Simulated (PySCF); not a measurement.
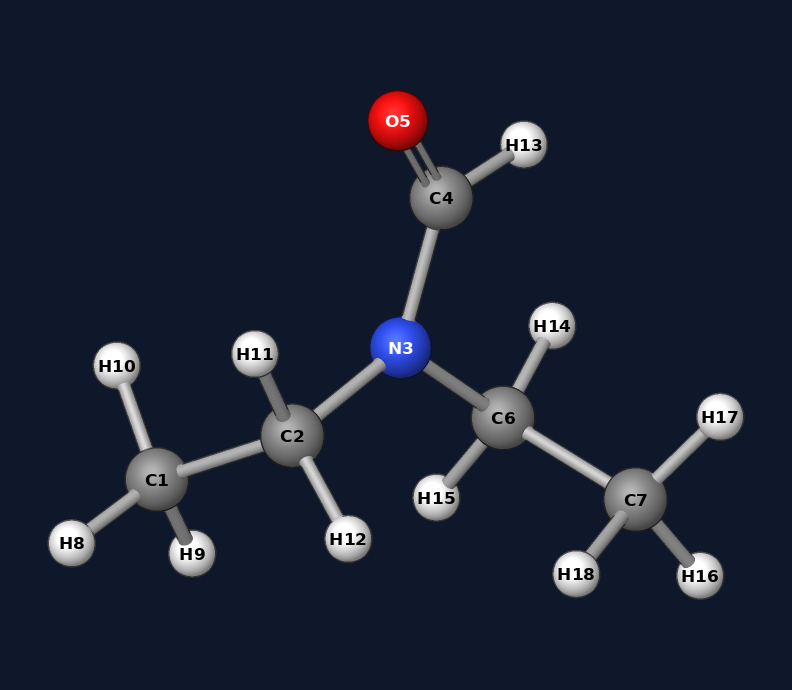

The questions are on isotropic NMR shieldings of the C atoms. Geometry: a frame of a GFN2-xTB molecular-dynamics simulation, not a minimum. Level of theory: GIAO PBE0/pcSseg-1 NMR shielding, non-relativistic, gas phase (PySCF 2.14.0).

Which C atom is the most shielded (lowest chemical shift)?

C1 (168.5 ppm).

Which C atom is the least shielded (highest chemical shift)?

C4 (19.1 ppm).

How wide is the range of C shifts?

149.4 ppm.

List the isotropic NMR shieldings of the C atoms.

```json
{"atom": "C1", "σ (ppm)": "168.5"}
{"atom": "C2", "σ (ppm)": "151.4"}
{"atom": "C4", "σ (ppm)": "19.1"}
{"atom": "C6", "σ (ppm)": "141.3"}
{"atom": "C7", "σ (ppm)": "163.9"}
```

Run time: the PBE0/pcSseg-1 NMR shielding run behind this (18 atoms in its input) took 54 s (wall time) on one thread (processor not recorded).
